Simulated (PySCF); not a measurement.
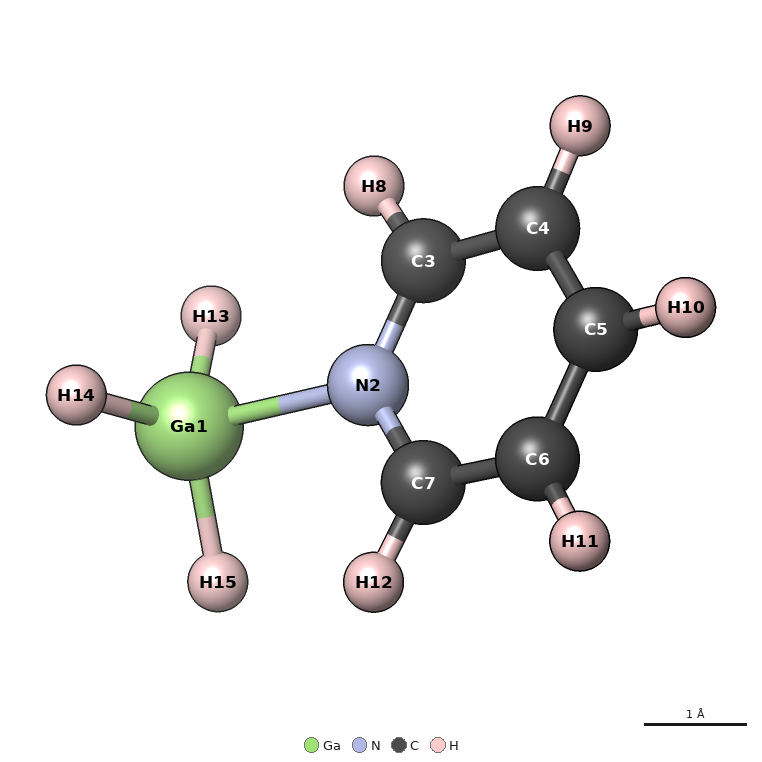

Computed geometry: PBE0-D3(BJ)/def2-SVP optimisation. No frequency run is at hand to confirm it as a minimum.

**How are the neighbours of atom 6 arranged?**

C6 has 3 neighbours (C5 at 1.39, C7 at 1.39, H11 at 1.09 Å); the arrangement is trigonal planar.

**What is the geometry at C3?**

C3 has 3 neighbours (N2 at 1.34, C4 at 1.39, H8 at 1.09 Å); the arrangement is trigonal planar.

**Describe the coordination of atom 1.**

Ga1 has 4 neighbours (N2 at 2.13, H13 at 1.58, H14 at 1.58, H15 at 1.58 Å); the arrangement is tetrahedral.

**What is the geometry at N2?**

N2 has 3 neighbours (Ga1 at 2.13, C3 at 1.34, C7 at 1.34 Å); the arrangement is trigonal planar.

**What is the dihedral angle C3–C4–C5–C6?**

0° in size, that is syn (eclipsed).

Time and hardware: the PBE0-D3(BJ)/def2-SVP geometry optimisation behind this (15 atoms in its input) took 6.1 min on one thread of Intel Xeon at 2.5 GHz, with a peak memory of 0.63 GiB. The host was shared, so the time is rough.
